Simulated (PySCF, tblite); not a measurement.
# H₃O₂+: changes of charge

What do calculations give for the changes of charge of H₃O₂+ (`O[OH2+]`)?

Computed with tblite 0.8.0 and PySCF 2.14.0 and routines of our own; the level stands in each step. Atoms count from 0.

## 1. The starting structure

5 atoms, charge 1, multiplicity 1; geometry from: start built from the parent or by distance geometry.

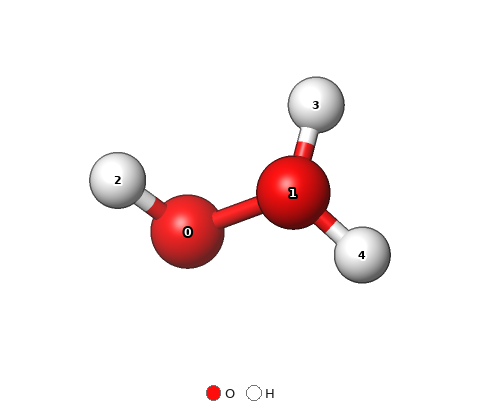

The starting geometry (oxygen red, hydrogen white).

## 2. Optimising the geometry with GFN2-xTB

What the job is given:

```
{"job": {"kind": "relax", "xc": "GFN2-xTB", "basis": "xTB"}, "charge": 1, "multiplicity": 1}
O      0.758900    -0.416800     0.287300
O     -0.423000     0.010700    -0.172400
H      1.443700     0.105900    -0.192300
H     -0.610700     0.938700     0.095300
H     -1.151700    -0.632800    -0.052300
```

Launch:

```bash
$ OMP_NUM_THREADS=1 python redox_run.py task.json out
```

This one command runs all jobs of the session in turn.

The program printed:

```text
step      E/eV     max force
  0    -245.95716    3.335
  1    -246.10502    1.202
  2    -246.14486    0.670
  3    -246.17612    0.721
  4    -246.19622    0.524
  5    -246.21438    0.354
  6    -246.21961    0.238
  7    -246.22293    0.280
  8    -246.22872    0.313
  9    -246.23529    0.266
 10    -246.23941    0.233
 11    -246.24218    0.239
 12    -246.24659    0.297
 13    -246.25179    0.357
 14    -246.25760    0.322
 15    -246.26271    0.188
 16    -246.26591    0.204
 17    -246.26706    0.155
 18    -246.26783    0.198
 19    -246.26839    0.053
 20    -246.26851    0.018
 21    -246.26855    0.010
```

Step by step:

| step | energy from step 0 (eV) | largest force (eV/Å) |
| --- | --- | --- |
| 0 | 0.0000 | 3.3347 |
| 1 | -0.1479 | 1.2019 |
| 2 | -0.1877 | 0.6704 |
| 3 | -0.2190 | 0.7207 |
| 4 | -0.2391 | 0.5240 |
| 5 | -0.2572 | 0.3543 |
| 6 | -0.2625 | 0.2381 |
| 7 | -0.2658 | 0.2798 |
| 8 | -0.2716 | 0.3131 |
| 9 | -0.2781 | 0.2658 |
| 10 | -0.2823 | 0.2333 |
| 11 | -0.2850 | 0.2387 |
| 12 | -0.2894 | 0.2973 |
| 13 | -0.2946 | 0.3567 |
| 14 | -0.3004 | 0.3219 |
| 15 | -0.3056 | 0.1879 |
| 16 | -0.3088 | 0.2036 |
| 17 | -0.3099 | 0.1551 |
| 18 | -0.3107 | 0.1983 |
| 19 | -0.3112 | 0.0528 |
| 20 | -0.3114 | 0.0182 |
| 21 | -0.3114 | 0.0098 |

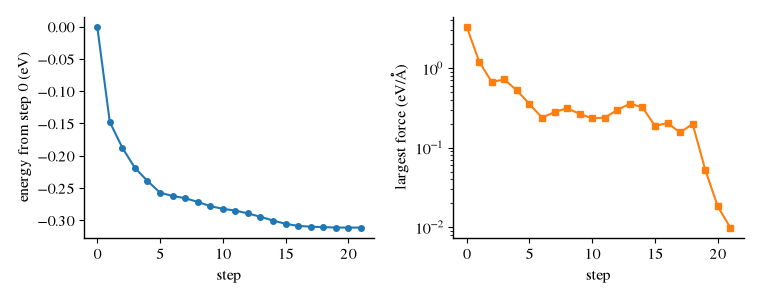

Energy and largest force along the relaxation.

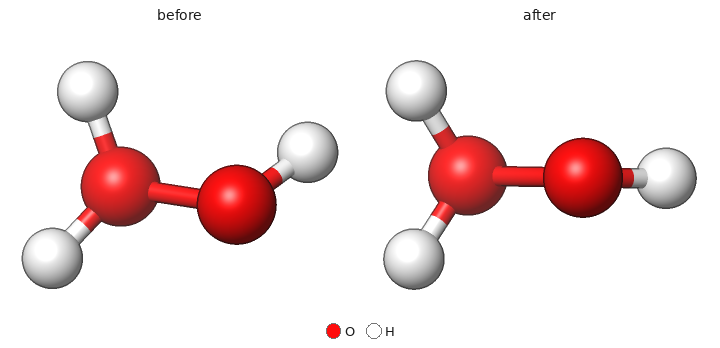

Before and after, at one scale.

Distances of close pairs at the start and the end, largest changes first:

```
 bond  before (Å)  after (Å)  change (Å)
O0–O1       1.338      1.418      +0.079
O1–H4       0.980      1.001      +0.022
O1–H3       0.984      1.001      +0.017
O0–H2       0.986      0.982      -0.004
```

The final coordinates are the input of the step that follows.

## 3. Infrared spectrum with GFN2-xTB

What the job is given:

```
{"job": {"kind": "ir", "xc": "GFN2-xTB", "basis": "xTB"}, "charge": 1, "multiplicity": 1}
O      0.777952    -0.193041     0.393045
O     -0.438226     0.117244    -0.266208
H      1.500999    -0.171486    -0.271670
H     -0.791250     0.924317     0.209681
H     -1.032232    -0.671329    -0.099217
```

The program printed:

```text
mode    cm-1     km/mol
  1     299.5    379.81
  2     974.6     51.86
  3    1051.8    413.38
  4    1053.3     26.61
  5    1239.3    160.30
  6    1316.6     98.85
  7    2948.0    358.96
  8    2980.5    215.93
  9    3285.3    185.27
ZPE 90.611  H(298)-E 101.961  G(298)-E 31.004 kJ/mol  S 237.99 J/(mol K)
```

Which atoms move in the most intense modes:

```
cm⁻¹  km/mol                      atoms
 300   379.8  H2 63 %, H3 15 %, H4 15 %
 975    51.9           O1 51 %, O0 43 %
1052   413.4           H4 47 %, H3 30 %
1239   160.3  H2 64 %, H3 11 %, H4 11 %
1317    98.8  H3 40 %, H4 40 %, H2 16 %
2948   359.0           H4 47 %, H3 45 %
2980   215.9           H3 49 %, H4 47 %
3285   185.3                    H2 94 %
```

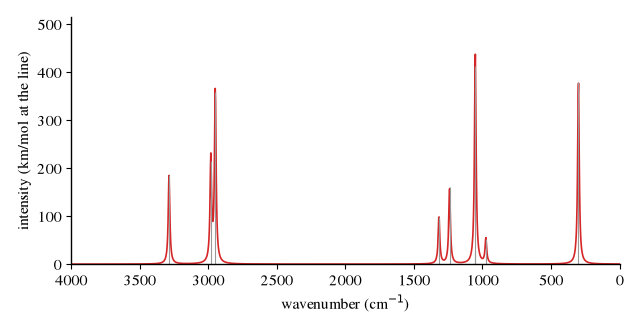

The infrared spectrum from these modes, unscaled. Lines are broadened to a width of 14 cm⁻¹ (Lorentzian).

## 4. Relaxing the molecule at PBE0-D3(BJ)/def2-SVP

What the job is given:

```
{"job": {"xc": "PBE0", "basis": "def2-SVP", "d3": "d3bj", "grid": 1, "kind": "geom"}, "charge": 1, "multiplicity": 1}
O      0.777952    -0.193041     0.393045
O     -0.438226     0.117244    -0.266208
H      1.500999    -0.171486    -0.271670
H     -0.791250     0.924317     0.209681
H     -1.032232    -0.671329    -0.099217
```

The program printed:

```text
step   0  E = -151.53452851  max force = 0.019335
step   1  E = -151.53637766  max force = 0.008134
step   2  E = -151.53676334  max force = 0.003370
step   3  E = -151.53688682  max force = 0.000616
step   4  E = -151.53689187  max force = 0.000180
optimisation converged
```

It took 2 s on 1 thread of Arm Neoverse V1, shared host.

Step by step:

```csv
step,energy from step 0 (eV),largest force component (eV/Å)
0,0.0000,0.9942
1,-0.0503,0.4183
2,-0.0608,0.1733
3,-0.0642,0.0317
4,-0.0643,0.0093
```

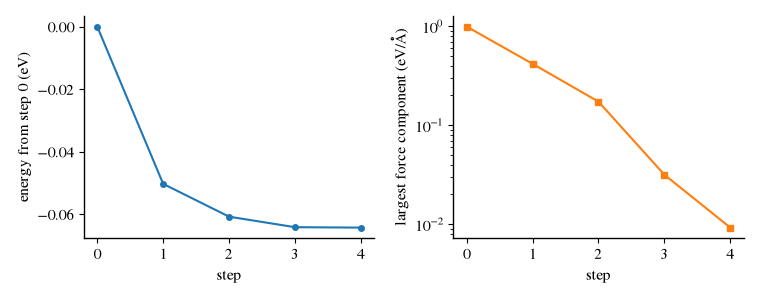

Energy and largest force along the relaxation.

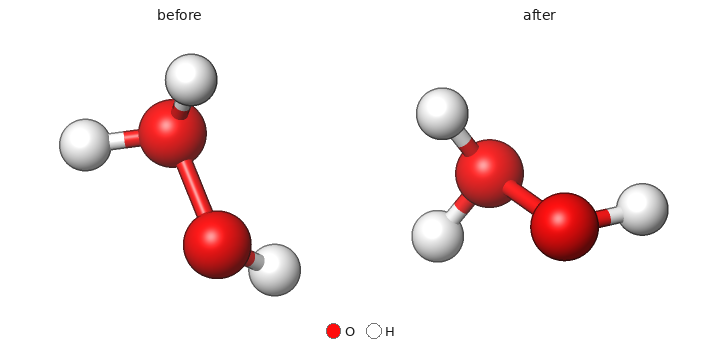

Before and after, at one scale.

Close pairs (by a distance rule), those that changed most:

```
 bond  before (Å)  after (Å)  change (Å)
O1–H4       1.001      0.989      -0.012
O1–H3       1.001      0.989      -0.012
O0–O1       1.418      1.420      +0.002
O0–H2       0.982      0.983      +0.001
```

The next job starts from the end point, and lists it.

```csv
at the end point,value
point group (found at 0.08 Å tolerance),Cs
"rotational constants (GHz, main isotopes)","198.4, 24.855, 24.733"
```

## 5. Harmonic vibrations (H3O2+): PBE0-D3(BJ)/def2-SVP

What the job is given:

```
{"job": {"xc": "PBE0", "basis": "def2-SVP", "d3": "d3bj", "grid": 2, "kind": "hessian"}, "charge": 1, "multiplicity": 1}
O      0.618207     0.362187     0.591232
O     -0.318436    -0.187318    -0.323723
H      1.133042     0.953751    -0.001648
H     -1.220327     0.045569     0.008708
H     -0.194576    -1.168430    -0.309723
```

The program printed:

```text
coarse grid: 4032 points
cycle   1  E = -151.4733283769  dE =  5.372e-01  |g| = 4.026e-01  |ddm| = 2.011e+00
cycle   2  E = -151.4630646712  dE =  1.026e-02  |g| = 4.933e-01  |ddm| = 6.572e-01
cycle   3  E = -151.5066784528  dE = -4.361e-02  |g| = 1.102e-01  |ddm| = 3.681e-01
cycle   4  E = -151.5087013897  dE = -2.023e-03  |g| = 1.855e-02  |ddm| = 6.215e-02
cycle   5  E = -151.5087552219  dE = -5.383e-05  |g| = 6.060e-03  |ddm| = 1.404e-02
cycle   6  E = -151.5087618358  dE = -6.614e-06  |g| = 6.138e-04  |ddm| = 4.045e-03
final grid: 38536 points
cycle   7  E = -151.5368953965  dE = -1.523e-05  |g| = 1.843e-03  |ddm| = 1.003e-02
cycle   8  E = -151.5368953480  dE =  4.847e-08  |g| = 1.934e-03  |ddm| = 2.253e-03
cycle   9  E = -151.5368959971  dE = -6.491e-07  |g| = 3.343e-04  |ddm| = 1.222e-03
cycle  10  E = -151.5368960127  dE = -1.561e-08  |g| = 1.532e-04  |ddm| = 2.840e-04
cycle  11  E = -151.5368960171  dE = -4.389e-09  |g| = 1.751e-05  |ddm| = 1.014e-04
cycle  12  E = -151.5368960172  dE = -5.355e-11  |g| = 1.742e-06  |ddm| = 1.038e-05
converged SCF energy = -151.5368960172

mode    cm-1
  1     440.5
  2     884.0
  3    1013.6
  4    1196.7
  5    1488.9
  6    1635.0
  7    3537.5
  8    3613.4
  9    3669.3
ZPE 104.547  H(298)-E 115.485  G(298)-E 45.305 kJ/mol  S 235.38 J/(mol K)
```

Wall time 6.2 s (1 thread of Arm Neoverse V1, shared host); peak memory 0.54 GiB.

Zero-point energy 104.55 kJ/mol (xTB gave 90.61).

## 6. Single point (H₃O₂+): M06-2X/ma-def2-TZVP

Geometry: PBE0-D3(BJ)/def2-SVP.

What the job is given:

```
{"job": {"kind": "sp", "xc": "M06-2X", "basis": "ma-def2-TZVP", "grid": 3}, "charge": 1, "multiplicity": 1}
O      0.618207     0.362187     0.591232
O     -0.318436    -0.187318    -0.323723
H      1.133042     0.953751    -0.001648
H     -1.220327     0.045569     0.008708
H     -0.194576    -1.168430    -0.309723
```

The program printed:

```text
coarse grid: 17776 points
cycle   1  E = -151.7720527527  dE =  5.513e-01  |g| = 4.427e-01  |ddm| = 1.423e+00
cycle   2  E = -151.7855955404  dE = -1.354e-02  |g| = 4.325e-01  |ddm| = 4.640e-01
cycle   3  E = -151.8138860474  dE = -2.829e-02  |g| = 1.023e-01  |ddm| = 2.110e-01
cycle   4  E = -151.8154533896  dE = -1.567e-03  |g| = 1.375e-02  |ddm| = 4.639e-02
cycle   5  E = -151.8154858714  dE = -3.248e-05  |g| = 4.469e-03  |ddm| = 8.928e-03
cycle   6  E = -151.8154895264  dE = -3.655e-06  |g| = 1.291e-03  |ddm| = 2.938e-03
final grid: 57592 points
cycle   7  E = -151.8155271206  dE = -1.827e-06  |g| = 1.323e-03  |ddm| = 4.891e-03
cycle   8  E = -151.8155271183  dE =  2.298e-09  |g| = 1.393e-03  |ddm| = 1.491e-03
cycle   9  E = -151.8155274105  dE = -2.922e-07  |g| = 2.047e-04  |ddm| = 6.057e-04
cycle  10  E = -151.8155274174  dE = -6.819e-09  |g| = 7.617e-05  |ddm| = 1.236e-04
converged SCF energy = -151.8155274174
```

Run time: 2 s. Hardware: 1 thread of Arm Neoverse V1, shared host.

## 7. Single point (H3O2 radical): M06-2X/ma-def2-TZVP

Geometry: PBE0-D3(BJ)/def2-SVP, that of another charge or spin state.

What the job is given:

```
{"job": {"kind": "sp", "xc": "M06-2X", "basis": "ma-def2-TZVP", "grid": 3}, "charge": 0, "multiplicity": 2}
O      0.618207     0.362187     0.591232
O     -0.318436    -0.187318    -0.323723
H      1.133042     0.953751    -0.001648
H     -1.220327     0.045569     0.008708
H     -0.194576    -1.168430    -0.309723
```

The program printed:

```text
final grid: 57592 points
cycle   1  E = -151.9307198942  dE =  3.583e-02  |g| = 4.684e-01  |ddm| = 3.165e+00
cycle   2  E = -151.8520091278  dE =  7.871e-02  |g| = 6.871e-01  |ddm| = 3.884e+00
cycle   3  E = -152.0089592983  dE = -1.570e-01  |g| = 3.057e-02  |ddm| = 1.597e+00
cycle   4  E = -152.0093258913  dE = -3.666e-04  |g| = 1.128e-02  |ddm| = 5.683e-02
cycle   5  E = -152.0093716795  dE = -4.579e-05  |g| = 4.522e-03  |ddm| = 3.129e-02
cycle   6  E = -152.0093865909  dE = -1.491e-05  |g| = 1.344e-03  |ddm| = 2.238e-02
cycle   7  E = -152.0093902694  dE = -3.679e-06  |g| = 8.152e-04  |ddm| = 1.340e-02
cycle   8  E = -152.0093916028  dE = -1.333e-06  |g| = 5.400e-04  |ddm| = 9.332e-03
cycle   9  E = -152.0093925113  dE = -9.084e-07  |g| = 4.305e-04  |ddm| = 9.432e-03
cycle  10  E = -152.0093936310  dE = -1.120e-06  |g| = 2.534e-04  |ddm| = 1.686e-02
cycle  11  E = -152.0093942884  dE = -6.574e-07  |g| = 5.442e-05  |ddm| = 2.236e-02
cycle  12  E = -152.0093943163  dE = -2.791e-08  |g| = 2.799e-05  |ddm| = 4.100e-03
cycle  13  E = -152.0093943216  dE = -5.292e-09  |g| = 9.929e-06  |ddm| = 2.949e-03
converged SCF energy = -152.0093943216
```

Wall time 6.7 s (1 thread of Arm Neoverse V1, shared host).

## 8. Optimising the geometry with GFN2-xTB

This step treats H₃O₂ radical, labelled `O.[OH]` (the label fixes atoms and charge, not where charge and spin sit).

What the job is given:

```
{"job": {"kind": "relax", "xc": "GFN2-xTB", "basis": "xTB"}, "charge": 0, "multiplicity": 2}
O      0.634500     0.356100     0.586000
O     -0.329200    -0.178700    -0.346700
H      1.150500     0.946100     0.001500
H     -1.222800     0.060200    -0.011900
H     -0.197800    -1.172300    -0.298400
```

The program printed:

```text
step      E/eV     max force
  0    -254.84397   21.646
  1    -258.68148    3.353
  2    -258.87750    2.140
  3    -259.03289    0.870
  4    -259.07486    0.375
  5    -259.08477    0.260
  6    -259.08873    0.304
  7    -259.09449    0.344
  8    -259.10474    0.364
  9    -259.11441    0.396
 10    -259.12029    0.211
 11    -259.12189    0.038
 12    -259.12191    0.010
```

The steps of the relaxation:

| step | energy from step 0 (eV) | largest force (eV/Å) |
| --- | --- | --- |
| 0 | 0.0000 | 21.6464 |
| 1 | -3.8375 | 3.3527 |
| 2 | -4.0335 | 2.1399 |
| 3 | -4.1889 | 0.8697 |
| 4 | -4.2309 | 0.3748 |
| 5 | -4.2408 | 0.2600 |
| 6 | -4.2448 | 0.3036 |
| 7 | -4.2505 | 0.3439 |
| 8 | -4.2608 | 0.3641 |
| 9 | -4.2704 | 0.3957 |
| 10 | -4.2763 | 0.2107 |
| 11 | -4.2779 | 0.0384 |
| 12 | -4.2779 | 0.0099 |

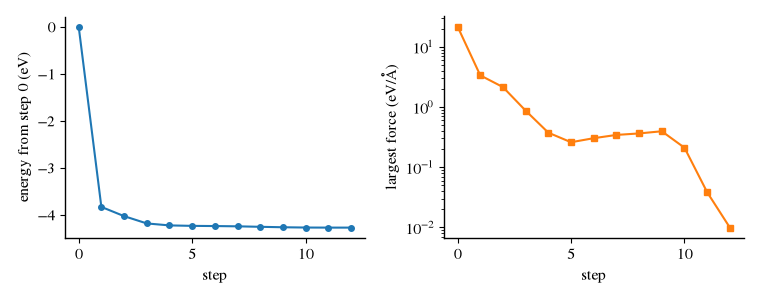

Energy and largest force along the relaxation.

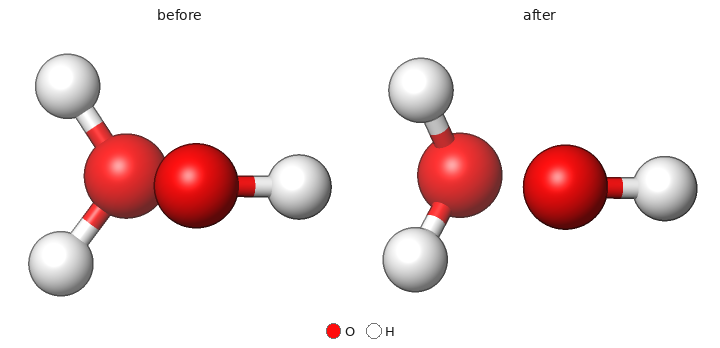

The geometry before (left) and after (right).

Distances of close pairs at the start and the end, largest changes first:

```csv
bond,before (Å),after (Å),change (Å)
O0–O1,1.444,2.098,+0.654
O1–H4,1.003,0.963,-0.041
O1–H3,0.984,0.963,-0.021
O0–H2,0.978,0.957,-0.021
```

The final coordinates are the input of the step that follows.

## 9. Vibrational analysis with GFN2-xTB

What the job is given:

```
{"job": {"kind": "ir", "xc": "GFN2-xTB", "basis": "xTB"}, "charge": 0, "multiplicity": 2}
O      0.787930     0.458227     0.694224
O     -0.615868    -0.356173    -0.634701
H      1.272706     1.021625     0.091278
H     -1.194686     0.030611     0.030212
H     -0.214928    -1.142826    -0.250537
```

The program printed:

```text
mode    cm-1     km/mol
  1     254.6    277.06
  2     316.8     21.17
  3     385.8    218.66
  4     482.6    266.33
  5     551.8     34.62
  6    1450.1    187.26
  7    3582.6     70.09
  8    3586.4     64.30
  9    3679.9     21.93
ZPE 85.477  H(298)-E 99.685  G(298)-E 20.910 kJ/mol  S 264.21 J/(mol K)
```

The strongest bands and the atoms that carry them (share of the mass-weighted mode):

| cm⁻¹ | km/mol | atoms |
| --- | --- | --- |
| 255 | 277.1 | H2 53 %, H3 20 %, H4 20 % |
| 386 | 218.7 | O1 51 %, O0 28 % |
| 483 | 266.3 | H4 37 %, H3 36 %, O0 22 % |
| 552 | 34.6 | H2 83 % |
| 1450 | 187.3 | H4 46 %, H3 46 % |
| 3583 | 70.1 | H4 94 % |
| 3586 | 64.3 | H3 94 % |
| 3680 | 21.9 | H2 94 % |

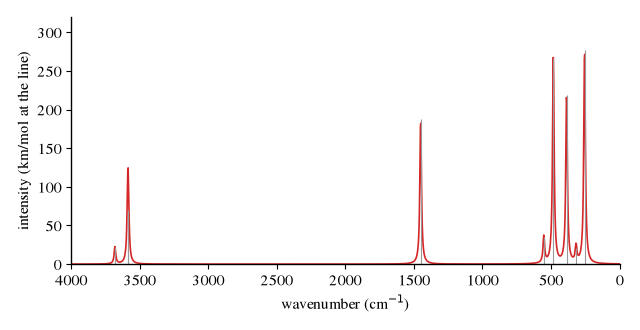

The infrared spectrum from these modes, unscaled. Lines are broadened to a width of 14 cm⁻¹ (Lorentzian).

## 10. Geometry optimisation at PBE0-D3(BJ)/def2-SVP

This step treats H₃O₂ radical, labelled `O.[OH]` (the label fixes atoms and charge, not where charge and spin sit).

What the job is given:

```
{"job": {"xc": "PBE0", "basis": "def2-SVP", "d3": "d3bj", "grid": 1, "kind": "geom"}, "charge": 0, "multiplicity": 2}
O      0.618207     0.362187     0.591232
O     -0.318436    -0.187318    -0.323723
H      1.133042     0.953751    -0.001648
H     -1.220327     0.045569     0.008708
H     -0.194576    -1.168430    -0.309723
```

The program printed:

```text
step   0  E = -151.72008394  max force = 0.166145
step   1  E = -151.79984876  max force = 0.124772
step   2  E = -151.84459833  max force = 0.054058
step   3  E = -151.86239688  max force = 0.032084
step   4  E = -151.87143075  max force = 0.014487
step   5  E = -151.87547027  max force = 0.006549
step   6  E = -151.87718221  max force = 0.002528
step   7  E = -151.87742782  max force = 0.001621
step   8  E = -151.87747602  max force = 0.001167
step   9  E = -151.87756514  max force = 0.001539
step  10  E = -151.87769142  max force = 0.002624
step  11  E = -151.87775865  max force = 0.002659
step  12  E = -151.87780021  max force = 0.000678
step  13  E = -151.87780550  max force = 0.000229
optimisation converged
```

It took 10 s on 1 thread of Arm Neoverse V1, shared host.

Step by step:

| step | energy from step 0 (eV) | largest force component (eV/Å) |
| --- | --- | --- |
| 0 | 0.0000 | 8.5435 |
| 1 | -2.1705 | 6.4160 |
| 2 | -3.3882 | 2.7798 |
| 3 | -3.8725 | 1.6498 |
| 4 | -4.1184 | 0.7450 |
| 5 | -4.2283 | 0.3368 |
| 6 | -4.2749 | 0.1300 |
| 7 | -4.2815 | 0.0834 |
| 8 | -4.2829 | 0.0600 |
| 9 | -4.2853 | 0.0791 |
| 10 | -4.2887 | 0.1349 |
| 11 | -4.2905 | 0.1367 |
| 12 | -4.2917 | 0.0349 |
| 13 | -4.2918 | 0.0118 |

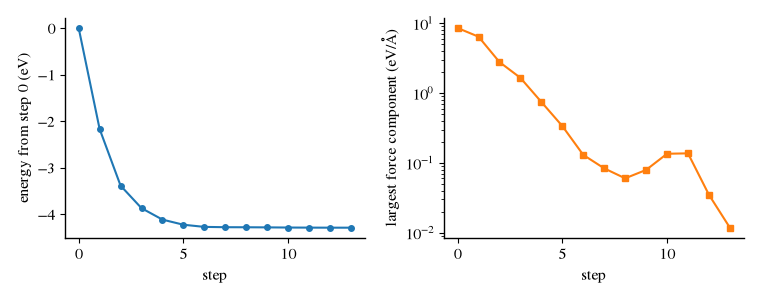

Energy and force, step by step.

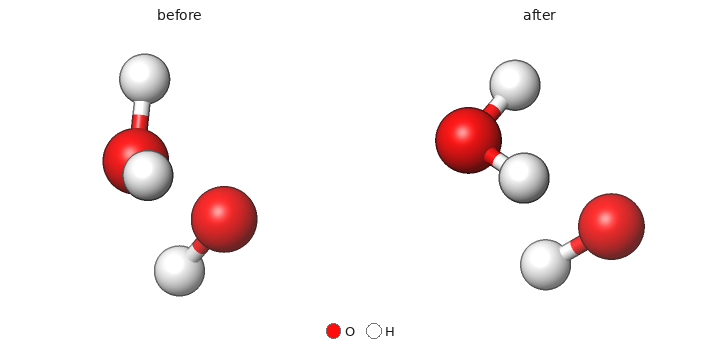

The geometry before (left) and after (right).

Close pairs (by a distance rule), those that changed most:

```csv
bond,before (Å),after (Å),change (Å)
O0–O1,1.420,2.357,+0.937
O1–H4,0.989,0.965,-0.024
O1–H3,0.989,0.966,-0.023
O0–H2,0.983,0.974,-0.010
```

The next job starts from the end point, and lists it.

| at the end point | value |
| --- | --- |
| point group (found at 0.08 Å tolerance) | Cs |
| rotational constants (GHz, main isotopes) | 203.3, 10.509, 10.462 |
| dipole moment (D) | 0.19 |
| ⟨S²⟩ | 0.753 |

(Continued in part 2 of 3.)
